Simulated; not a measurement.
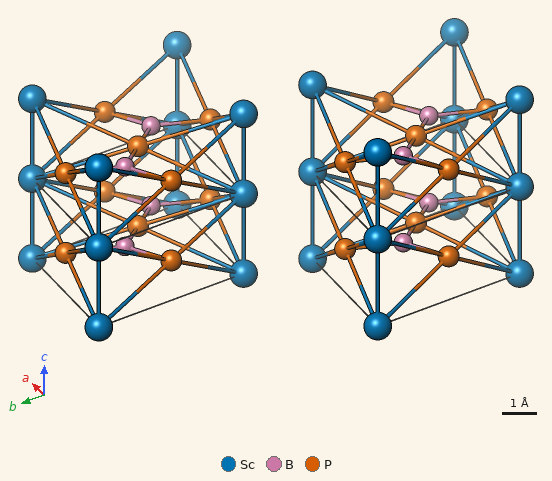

Two geometries of crystalline ScB2P3 (a generated structure, set up in P6/mmm), drawn at one scale. One is the start of a relaxation, the other its converged end. The picture is a ball-and-stick view of the cell of the calculation, repeated 1 × 1 × 2 with one cell outlined, seen from a free direction.

The calculation used DFT PBE, scalar-relativistic, plane waves, PAW. Settings: plane-wave cutoff 420 eV; k-point mesh 6 × 6 × 14; occupations gaussian; smearing width 0.1 eV; no spin polarisation; cell and atoms relaxed; force threshold 0.01 eV/Å; at most 80 steps.

Question: Which of the two is the end point?

Answer: The left one is the relaxed one. After 5 accepted moves (7 points after the start) the energy has fallen by 17.0 meV per atom. All forces vanish by symmetry, so only the cell relaxes. The pressure goes from −0.16 to 0.02 GPa. The line search rejected the trial step at point 3 of the run, counted from 0. The SCF was repeated once at an unchanged geometry on a basis and grid sized afresh for the cell, which shifted the energy by less than 0.05 meV per atom at most. The atoms keep their places relative to the cell (all moves are under 0.005 Å). The volume changes by −4.4 %, with a = b 6.391 → 6.520 Å (+2.0 %), c 2.782 → 2.555 Å (−8.2 %). Some distances before and after: Sc–Sc 2.782 → 2.555 Å, B–P 1.845 → 1.882 Å, P–Sc 3.485 → 3.501 Å. The space group stays P6/mmm (No. 191).

The PBE cell relaxation behind this (6 atoms in its input) took 2.7 min on one thread of Intel Xeon at 2.5 GHz (Skylake/Cascade Lake), with a peak memory of 0.46 GiB. Command: `dft run input.yaml --threads 1 --pin off --max-ram 2560MiB --backend cpu --events-out ev --progress --plain --runs-dir out`. The host was shared, and the program was a development build.
